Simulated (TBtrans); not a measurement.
# Transmission: benzenedithiol-14 between two carbon chains

The transmission of benzenedithiol-14 between two carbon chains, at zero bias (PBE in SIESTA and TBtrans, DZP basis). The grey steps count the channels that the perfect lead has open at each energy, the most that could pass. Both spins are treated alike.

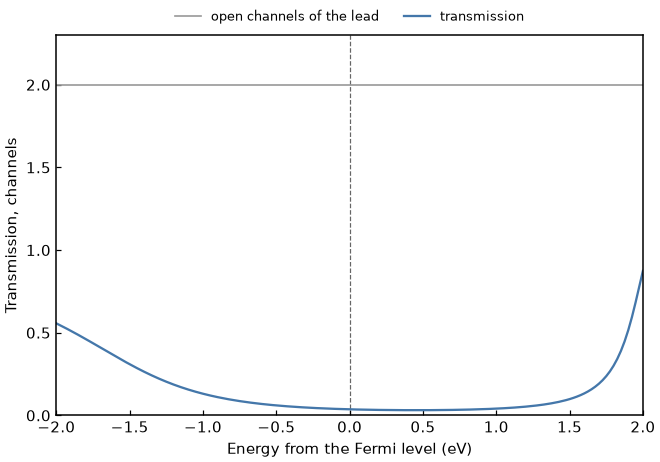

At the Fermi level the lead offers two channels for each spin, of which 0.0368 gets through. That makes a conductance of 0.0368 G₀ (G₀ = 2e²/h). Within this window the smallest share passes near 0.5 eV: 0.032 of two channels. Semilocal functionals put molecular levels too close to the Fermi level, which as a rule makes such conductances too large.

Unless a measurement is named, the values are calculated.

Cost of the run (TBtrans, transmission, PBE, H2C11S, 28 atoms, k-mesh 1×1×2, basis DZP, transverse mesh 1×1): 2.8 s of wall time on 4 MPI ranks of Arm Neoverse V2, shared host. The earlier runs whose files it reads are not counted.
